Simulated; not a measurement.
## CH7NSi2: molecular dynamics (part 1 of 3)

CH7NSi2, computed with UKS B3LYP-D4/def2-SVP.

It belongs to a series of runs on one base structure; here: dynamics from the highest image of the converged band.

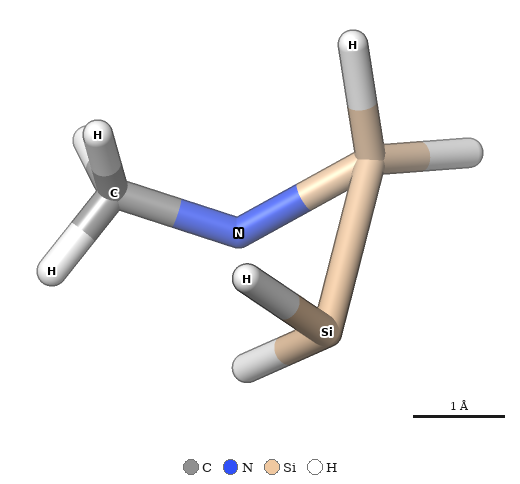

**Figure 1.** The structure as given in the input (stick view, seen at a tilt).

**Input file**
```yaml
crystal:
  periodic: [false, false, false]
  atoms:
    - { symbol: C, position_ang: [-0.643796, 1.261553, -0.209221] }
    - { symbol: "N", position_ang: [-0.600819, -0.187524, -0.214441] }
    - { symbol: Si, position_ang: [0.341462, -1.237696, 1.545521] }
    - { symbol: Si, position_ang: [0.666238, -1.229346, -0.754431] }
    - { symbol: H, position_ang: [-1.068095, 1.606561, -1.169838] }
    - { symbol: H, position_ang: [-1.311279, 1.629028, 0.588784] }
    - { symbol: H, position_ang: [0.340318, 1.750732, -0.073887] }
    - { symbol: H, position_ang: [-1.083407, -0.699162, 1.178238] }
    - { symbol: H, position_ang: [1.235562, -0.083921, 1.967288] }
    - { symbol: H, position_ang: [0.275376, -2.334316, -1.664756] }
    - { symbol: H, position_ang: [1.913843, -0.53301, -1.172657] }
magnetization:
  spin_polarized: true
basis:
  gaussian: { orbitals: def2-SVP }
hamiltonian:
  xc: b3lyp
  dispersion: d4
md:
  timestep: 0.5
  n_steps: 200
  ensemble: nve
  temperature: 300.0
  initial_velocities: maxwell_boltzmann
  seed: 7305
```

Run on 2 threads of Arm Neoverse V1, 24 GiB of memory available, shared host.

Command:
```bash
dft run input.yaml --threads 2 --pin off --max-ram 3072MiB --backend cpu --events-out ev --progress --plain --runs-dir out
```

**What the program printed**
```
Engine: dft, aarch64-unknown-linux-gnu
Functional definition: B3LYP
  parameter a0 = 0.2
  parameter ax = 0.72
  parameter ac = 0.81
  exchange = (1 - a0 - ax)*slater_x + ax*b88_x + a0*exact_x
  correlation = (1 - ac)*vwn_rpa_c + ac*lyp_c
1060 factors; integrals over basis functions are off by at most 3.6e-4 eV
mean field evaluation 1: about -18378.2445 eV, gradient 4.3e1 eV
mean field evaluation 2: about -18311.3419 eV, gradient 1.1e2 eV
mean field evaluation 4: about -18386.9624 eV, gradient 1.1e1 eV
mean field evaluation 8: about -18387.6563 eV, gradient 2.4e-1 eV
mean field evaluation 16: about -18387.6567 eV, gradient 2.6e-5 eV
mean field -18387.65671127 eV, -675.7339205376 hartree, gradient 2.6e-5 eV, S^2 0.000000; 1 other end points of the search recorded, 0 dependent functions left out
the calculation of the forces begins
reference -18387.65696919 eV, -675.7339300161 hartree; 24, 24 occupied and 75, 75 virtual orbitals, 1060 factors
md step     0: t =     0.00 fs  T =   300.0 K  F+E_penalty+E_count = -18388.08397293 eV  E_kin = 0.349002 eV  conserved = -18387.73497093 eV  (37 SCF iters)
these checks for a lower state are left out or cut short: starts, cluster_reference, orbital_swaps, neighbouring_geometries, increment
1060 factors; integrals over basis functions are off by at most 3.6e-4 eV
mean field -18387.65203726 eV, -675.7337487712 hartree, gradient 2.9e-5 eV, S^2 0.000000; 0 other end points of the search recorded, 0 dependent functions left out
the calculation of the forces begins
reference -18387.65229525 eV, -675.7337582520 hartree; 24, 24 occupied and 75, 75 virtual orbitals, 1060 factors
md step     1: t =     0.50 fs  T =   294.8 K  F+E_penalty+E_count = -18388.07789082 eV  E_kin = 0.342997 eV  conserved = -18387.73489392 eV  (31 SCF iters, 3 dispersion substeps)
[... from here on the SCF iterations and repeated set-up lines of each step are left out, up to the last step ...]
md step     2: t =     1.00 fs  T =   280.0 K  F+E_penalty+E_count = -18388.06046816 eV  E_kin = 0.325773 eV  conserved = -18387.73469540 eV  (31 SCF iters, 3 dispersion substeps)
md step     3: t =     1.50 fs  T =   258.2 K  F+E_penalty+E_count = -18388.03481541 eV  E_kin = 0.300392 eV  conserved = -18387.73442337 eV  (29 SCF iters, 3 dispersion substeps)
md step     4: t =     2.00 fs  T =   233.0 K  F+E_penalty+E_count = -18388.00520831 eV  E_kin = 0.271076 eV  conserved = -18387.73413256 eV  (29 SCF iters, 3 dispersion substeps)
md step     5: t =     2.50 fs  T =   208.3 K  F+E_penalty+E_count = -18387.97622376 eV  E_kin = 0.242349 eV  conserved = -18387.73387476 eV  (29 SCF iters, 3 dispersion substeps)
md step     6: t =     3.00 fs  T =   187.6 K  F+E_penalty+E_count = -18387.95191013 eV  E_kin = 0.218215 eV  conserved = -18387.73369518 eV  (30 SCF iters, 3 dispersion substeps)
md step     7: t =     3.50 fs  T =   173.2 K  F+E_penalty+E_count = -18387.93508040 eV  E_kin = 0.201456 eV  conserved = -18387.73362437 eV  (30 SCF iters, 3 dispersion substeps)
md step     8: t =     4.00 fs  T =   166.0 K  F+E_penalty+E_count = -18387.92683250 eV  E_kin = 0.193159 eV  conserved = -18387.73367336 eV  (30 SCF iters, 3 dispersion substeps)
md step     9: t =     4.50 fs  T =   165.5 K  F+E_penalty+E_count = -18387.92639382 eV  E_kin = 0.192567 eV  conserved = -18387.73382708 eV  (30 SCF iters, 3 dispersion substeps)
md step    10: t =     5.00 fs  T =   169.6 K  F+E_penalty+E_count = -18387.93137885 eV  E_kin = 0.197336 eV  conserved = -18387.73404272 eV  (30 SCF iters, 3 dispersion substeps)
md step    11: t =     5.50 fs  T =   175.5 K  F+E_penalty+E_count = -18387.93847813 eV  E_kin = 0.204223 eV  conserved = -18387.73425553 eV  (30 SCF iters, 3 dispersion substeps)
md step    12: t =     6.00 fs  T =   180.6 K  F+E_penalty+E_count = -18387.94448019 eV  E_kin = 0.210088 eV  conserved = -18387.73439214 eV  (30 SCF iters, 3 dispersion substeps)
md step    13: t =     6.50 fs  T =   183.1 K  F+E_penalty+E_count = -18387.94738708 eV  E_kin = 0.212989 eV  conserved = -18387.73439794 eV  (30 SCF iters, 3 dispersion substeps)
md step    14: t =     7.00 fs  T =   183.1 K  F+E_penalty+E_count = -18387.94723229 eV  E_kin = 0.212970 eV  conserved = -18387.73426238 eV  (30 SCF iters, 3 dispersion substeps)
md step    15: t =     7.50 fs  T =   182.4 K  F+E_penalty+E_count = -18387.94620438 eV  E_kin = 0.212170 eV  conserved = -18387.73403449 eV  (30 SCF iters, 3 dispersion substeps)
md step    16: t =     8.00 fs  T =   184.0 K  F+E_penalty+E_count = -18387.94787621 eV  E_kin = 0.214071 eV  conserved = -18387.73380558 eV  (30 SCF iters, 3 dispersion substeps)
md step    17: t =     8.50 fs  T =   191.0 K  F+E_penalty+E_count = -18387.95580605 eV  E_kin = 0.222143 eV  conserved = -18387.73366304 eV  (30 SCF iters, 3 dispersion substeps)
md step    18: t =     9.00 fs  T =   205.1 K  F+E_penalty+E_count = -18387.97222125 eV  E_kin = 0.238584 eV  conserved = -18387.73363765 eV  (30 SCF iters, 3 dispersion substeps)
md step    19: t =     9.50 fs  T =   226.8 K  F+E_penalty+E_count = -18387.99755476 eV  E_kin = 0.263870 eV  conserved = -18387.73368490 eV  (30 SCF iters, 3 dispersion substeps)
md step    20: t =    10.00 fs  T =   255.6 K  F+E_penalty+E_count = -18388.03109989 eV  E_kin = 0.297383 eV  conserved = -18387.73371737 eV  (30 SCF iters, 3 dispersion substeps)
md step    21: t =    10.50 fs  T =   291.1 K  F+E_penalty+E_count = -18388.07233774 eV  E_kin = 0.338679 eV  conserved = -18387.73365879 eV  (31 SCF iters, 3 dispersion substeps)
md step    22: t =    11.00 fs  T =   334.1 K  F+E_penalty+E_count = -18388.12213709 eV  E_kin = 0.388648 eV  conserved = -18387.73348886 eV  (31 SCF iters, 3 dispersion substeps)
md step    23: t =    11.50 fs  T =   386.7 K  F+E_penalty+E_count = -18388.18315046 eV  E_kin = 0.449886 eV  conserved = -18387.73326483 eV  (30 SCF iters, 3 dispersion substeps)
md step    24: t =    12.00 fs  T =   452.1 K  F+E_penalty+E_count = -18388.25905666 eV  E_kin = 0.525921 eV  conserved = -18387.73313586 eV  (31 SCF iters, 3 dispersion substeps)
md step    25: t =    12.50 fs  T =   532.2 K  F+E_penalty+E_count = -18388.35244653 eV  E_kin = 0.619083 eV  conserved = -18387.73336322 eV  (29 SCF iters, 3 dispersion substeps)
md step    26: t =    13.00 fs  T =   624.7 K  F+E_penalty+E_count = -18388.46111449 eV  E_kin = 0.726780 eV  conserved = -18387.73433448 eV  (29 SCF iters, 3 dispersion substeps)
md step    27: t =    13.50 fs  T =   718.9 K  F+E_penalty+E_count = -18388.57275861 eV  E_kin = 0.836284 eV  conserved = -18387.73647430 eV  (28 SCF iters, 3 dispersion substeps)
md step    28: t =    14.00 fs  T =   790.8 K  F+E_penalty+E_count = -18388.65981290 eV  E_kin = 0.919998 eV  conserved = -18387.73981448 eV  (28 SCF iters, 3 dispersion substeps)
md step    29: t =    14.50 fs  T =   806.5 K  F+E_penalty+E_count = -18388.68124487 eV  E_kin = 0.938290 eV  conserved = -18387.74295534 eV  (28 SCF iters, 3 dispersion substeps)
md step    30: t =    15.00 fs  T =   742.4 K  F+E_penalty+E_count = -18388.60580785 eV  E_kin = 0.863658 eV  conserved = -18387.74215006 eV  (28 SCF iters, 3 dispersion substeps)
md step    31: t =    15.50 fs  T =   627.9 K  F+E_penalty+E_count = -18388.46468786 eV  E_kin = 0.730465 eV  conserved = -18387.73422277 eV  (28 SCF iters, 3 dispersion substeps)
md step    32: t =    16.00 fs  T =   566.7 K  F+E_penalty+E_count = -18388.38437234 eV  E_kin = 0.659290 eV  conserved = -18387.72508194 eV  (28 SCF iters, 3 dispersion substeps)
md step    33: t =    16.50 fs  T =   659.0 K  F+E_penalty+E_count = -18388.49379337 eV  E_kin = 0.766649 eV  conserved = -18387.72714478 eV  (28 SCF iters, 3 dispersion substeps)
md step    34: t =    17.00 fs  T =   880.6 K  F+E_penalty+E_count = -18388.76303364 eV  E_kin = 1.024409 eV  conserved = -18387.73862448 eV  (29 SCF iters, 3 dispersion substeps)
md step    35: t =    17.50 fs  T =  1101.8 K  F+E_penalty+E_count = -18389.02812579 eV  E_kin = 1.281722 eV  conserved = -18387.74640363 eV  (28 SCF iters, 3 dispersion substeps)
md step    36: t =    18.00 fs  T =  1220.1 K  F+E_penalty+E_count = -18389.16568364 eV  E_kin = 1.419392 eV  conserved = -18387.74629197 eV  (28 SCF iters, 3 dispersion substeps)
md step    37: t =    18.50 fs  T =  1221.2 K  F+E_penalty+E_count = -18389.16293644 eV  E_kin = 1.420648 eV  conserved = -18387.74228874 eV  (28 SCF iters, 3 dispersion substeps)
md step    38: t =    19.00 fs  T =  1145.0 K  F+E_penalty+E_count = -18389.07015896 eV  E_kin = 1.332003 eV  conserved = -18387.73815625 eV  (28 SCF iters, 3 dispersion substeps)
md step    39: t =    19.50 fs  T =  1040.4 K  F+E_penalty+E_count = -18388.94562556 eV  E_kin = 1.210343 eV  conserved = -18387.73528286 eV  (28 SCF iters, 3 dispersion substeps)
md step    40: t =    20.00 fs  T =   944.1 K  F+E_penalty+E_count = -18388.83197783 eV  E_kin = 1.098271 eV  conserved = -18387.73370677 eV  (28 SCF iters, 3 dispersion substeps)
md step    41: t =    20.50 fs  T =   877.1 K  F+E_penalty+E_count = -18388.75345318 eV  E_kin = 1.020401 eV  conserved = -18387.73305172 eV  (28 SCF iters, 3 dispersion substeps)
md step    42: t =    21.00 fs  T =   848.9 K  F+E_penalty+E_count = -18388.72049056 eV  E_kin = 0.987571 eV  conserved = -18387.73291990 eV  (29 SCF iters, 3 dispersion substeps)
md step    43: t =    21.50 fs  T =   861.6 K  F+E_penalty+E_count = -18388.73537896 eV  E_kin = 1.002360 eV  conserved = -18387.73301863 eV  (29 SCF iters, 3 dispersion substeps)
md step    44: t =    22.00 fs  T =   914.2 K  F+E_penalty+E_count = -18388.79673380 eV  E_kin = 1.063526 eV  conserved = -18387.73320743 eV  (29 SCF iters, 3 dispersion substeps)
md step    45: t =    22.50 fs  T =  1004.2 K  F+E_penalty+E_count = -18388.90176144 eV  E_kin = 1.168253 eV  conserved = -18387.73350842 eV  (29 SCF iters, 3 dispersion substeps)
md step    46: t =    23.00 fs  T =  1127.6 K  F+E_penalty+E_count = -18389.04591457 eV  E_kin = 1.311840 eV  conserved = -18387.73407459 eV  (30 SCF iters, 3 dispersion substeps)
md step    47: t =    23.50 fs  T =  1276.8 K  F+E_penalty+E_count = -18389.22045225 eV  E_kin = 1.485308 eV  conserved = -18387.73514440 eV  (27 SCF iters, 3 dispersion substeps)
md step    48: t =    24.00 fs  T =  1437.2 K  F+E_penalty+E_count = -18389.40888723 eV  E_kin = 1.671923 eV  conserved = -18387.73696422 eV  (28 SCF iters, 3 dispersion substeps)
md step    49: t =    24.50 fs  T =  1585.1 K  F+E_penalty+E_count = -18389.58360545 eV  E_kin = 1.844012 eV  conserved = -18387.73959319 eV  (28 SCF iters, 3 dispersion substeps)
md step    50: t =    25.00 fs  T =  1687.6 K  F+E_penalty+E_count = -18389.70569523 eV  E_kin = 1.963273 eV  conserved = -18387.74242176 eV  (28 SCF iters, 3 dispersion substeps)
md step    51: t =    25.50 fs  T =  1711.7 K  F+E_penalty+E_count = -18389.73487628 eV  E_kin = 1.991307 eV  conserved = -18387.74356953 eV  (28 SCF iters, 3 dispersion substeps)
md step    52: t =    26.00 fs  T =  1647.2 K  F+E_penalty+E_count = -18389.65671527 eV  E_kin = 1.916228 eV  conserved = -18387.74048773 eV  (28 SCF iters, 3 dispersion substeps)
md step    53: t =    26.50 fs  T =  1531.7 K  F+E_penalty+E_count = -18389.51550102 eV  E_kin = 1.781849 eV  conserved = -18387.73365165 eV  (27 SCF iters, 3 dispersion substeps)
md step    54: t =    27.00 fs  T =  1438.7 K  F+E_penalty+E_count = -18389.40305145 eV  E_kin = 1.673645 eV  conserved = -18387.72940646 eV  (28 SCF iters, 3 dispersion substeps)
md step    55: t =    27.50 fs  T =  1411.7 K  F+E_penalty+E_count = -18389.37495121 eV  E_kin = 1.642311 eV  conserved = -18387.73264049 eV  (28 SCF iters, 3 dispersion substeps)
md step    56: t =    28.00 fs  T =  1418.7 K  F+E_penalty+E_count = -18389.38932806 eV  E_kin = 1.650418 eV  conserved = -18387.73891027 eV  (28 SCF iters, 3 dispersion substeps)
md step    57: t =    28.50 fs  T =  1392.1 K  F+E_penalty+E_count = -18389.36129606 eV  E_kin = 1.619435 eV  conserved = -18387.74186122 eV  (28 SCF iters, 3 dispersion substeps)
md step    58: t =    29.00 fs  T =  1294.8 K  F+E_penalty+E_count = -18389.24699436 eV  E_kin = 1.506237 eV  conserved = -18387.74075693 eV  (28 SCF iters, 3 dispersion substeps)
md step    59: t =    29.50 fs  T =  1135.6 K  F+E_penalty+E_count = -18389.05903968 eV  E_kin = 1.321072 eV  conserved = -18387.73796756 eV  (28 SCF iters, 3 dispersion substeps)
md step    60: t =    30.00 fs  T =   946.6 K  F+E_penalty+E_count = -18388.83652081 eV  E_kin = 1.101174 eV  conserved = -18387.73534636 eV  (28 SCF iters, 3 dispersion substeps)
md step    61: t =    30.50 fs  T =   760.3 K  F+E_penalty+E_count = -18388.61807877 eV  E_kin = 0.884521 eV  conserved = -18387.73355740 eV  (28 SCF iters, 3 dispersion substeps)
md step    62: t =    31.00 fs  T =   600.3 K  F+E_penalty+E_count = -18388.43096451 eV  E_kin = 0.698372 eV  conserved = -18387.73259216 eV  (28 SCF iters, 3 dispersion substeps)
md step    63: t =    31.50 fs  T =   479.7 K  F+E_penalty+E_count = -18388.29028793 eV  E_kin = 0.558074 eV  conserved = -18387.73221394 eV  (29 SCF iters, 3 dispersion substeps)
md step    64: t =    32.00 fs  T =   404.0 K  F+E_penalty+E_count = -18388.20212514 eV  E_kin = 0.469949 eV  conserved = -18387.73217594 eV  (29 SCF iters, 3 dispersion substeps)
md step    65: t =    32.50 fs  T =   373.7 K  F+E_penalty+E_count = -18388.16709959 eV  E_kin = 0.434774 eV  conserved = -18387.73232515 eV  (29 SCF iters, 3 dispersion substeps)
md step    66: t =    33.00 fs  T =   386.9 K  F+E_penalty+E_count = -18388.18271519 eV  E_kin = 0.450062 eV  conserved = -18387.73265344 eV  (29 SCF iters, 3 dispersion substeps)
md step    67: t =    33.50 fs  T =   438.6 K  F+E_penalty+E_count = -18388.24352925 eV  E_kin = 0.510219 eV  conserved = -18387.73330991 eV  (29 SCF iters, 3 dispersion substeps)
md step    68: t =    34.00 fs  T =   519.5 K  F+E_penalty+E_count = -18388.33898431 eV  E_kin = 0.604391 eV  conserved = -18387.73459325 eV  (31 SCF iters, 3 dispersion substeps)
md step    69: t =    34.50 fs  T =   612.4 K  F+E_penalty+E_count = -18388.44927972 eV  E_kin = 0.712387 eV  conserved = -18387.73689249 eV  (29 SCF iters, 3 dispersion substeps)
md step    70: t =    35.00 fs  T =   687.9 K  F+E_penalty+E_count = -18388.54061028 eV  E_kin = 0.800204 eV  conserved = -18387.74040655 eV  (29 SCF iters, 3 dispersion substeps)
md step    71: t =    35.50 fs  T =   705.1 K  F+E_penalty+E_count = -18388.56457226 eV  E_kin = 0.820239 eV  conserved = -18387.74433325 eV  (29 SCF iters, 3 dispersion substeps)
md step    72: t =    36.00 fs  T =   626.1 K  F+E_penalty+E_count = -18388.47401429 eV  E_kin = 0.728424 eV  conserved = -18387.74558989 eV  (29 SCF iters, 3 dispersion substeps)
md step    73: t =    36.50 fs  T =   456.5 K  F+E_penalty+E_count = -18388.27065975 eV  E_kin = 0.531041 eV  conserved = -18387.73961866 eV  (29 SCF iters, 3 dispersion substeps)
md step    74: t =    37.00 fs  T =   287.8 K  F+E_penalty+E_count = -18388.06281426 eV  E_kin = 0.334807 eV  conserved = -18387.72800765 eV  (30 SCF iters, 3 dispersion substeps)
md step    75: t =    37.50 fs  T =   259.1 K  F+E_penalty+E_count = -18388.02533973 eV  E_kin = 0.301468 eV  conserved = -18387.72387151 eV  (30 SCF iters, 3 dispersion substeps)
md step    76: t =    38.00 fs  T =   415.3 K  F+E_penalty+E_count = -18388.21654311 eV  E_kin = 0.483137 eV  conserved = -18387.73340571 eV  (30 SCF iters, 3 dispersion substeps)
md step    77: t =    38.50 fs  T =   648.5 K  F+E_penalty+E_count = -18388.49862946 eV  E_kin = 0.754369 eV  conserved = -18387.74426037 eV  (29 SCF iters, 3 dispersion substeps)
md step    78: t =    39.00 fs  T =   819.6 K  F+E_penalty+E_count = -18388.70060632 eV  E_kin = 0.953524 eV  conserved = -18387.74708211 eV  (29 SCF iters, 3 dispersion substeps)
md step    79: t =    39.50 fs  T =   872.4 K  F+E_penalty+E_count = -18388.75897757 eV  E_kin = 1.014917 eV  conserved = -18387.74406093 eV  (29 SCF iters, 3 dispersion substeps)
md step    80: t =    40.00 fs  T =   827.3 K  F+E_penalty+E_count = -18388.70215083 eV  E_kin = 0.962422 eV  conserved = -18387.73972887 eV  (29 SCF iters, 3 dispersion substeps)
md step    81: t =    40.50 fs  T =   731.5 K  F+E_penalty+E_count = -18388.58724165 eV  E_kin = 0.850992 eV  conserved = -18387.73624933 eV  (29 SCF iters, 3 dispersion substeps)
md step    82: t =    41.00 fs  T =   627.8 K  F+E_penalty+E_count = -18388.46431618 eV  E_kin = 0.730310 eV  conserved = -18387.73400665 eV  (29 SCF iters, 3 dispersion substeps)
md step    83: t =    41.50 fs  T =   545.4 K  F+E_penalty+E_count = -18388.36724082 eV  E_kin = 0.634464 eV  conserved = -18387.73277676 eV  (30 SCF iters, 3 dispersion substeps)
md step    84: t =    42.00 fs  T =   501.1 K  F+E_penalty+E_count = -18388.31523412 eV  E_kin = 0.582982 eV  conserved = -18387.73225191 eV  (29 SCF iters, 3 dispersion substeps)
md step    85: t =    42.50 fs  T =   502.5 K  F+E_penalty+E_count = -18388.31675976 eV  E_kin = 0.584586 eV  conserved = -18387.73217335 eV  (29 SCF iters, 3 dispersion substeps)
md step    86: t =    43.00 fs  T =   550.9 K  F+E_penalty+E_count = -18388.37323002 eV  E_kin = 0.640859 eV  conserved = -18387.73237120 eV  (29 SCF iters, 3 dispersion substeps)
```

The B3LYP-D4/def2-SVP dynamics run behind this (11 atoms in its input) took 12 min of wall time on 2 threads of Arm Neoverse V1. The machine was shared, and the program was a development build.
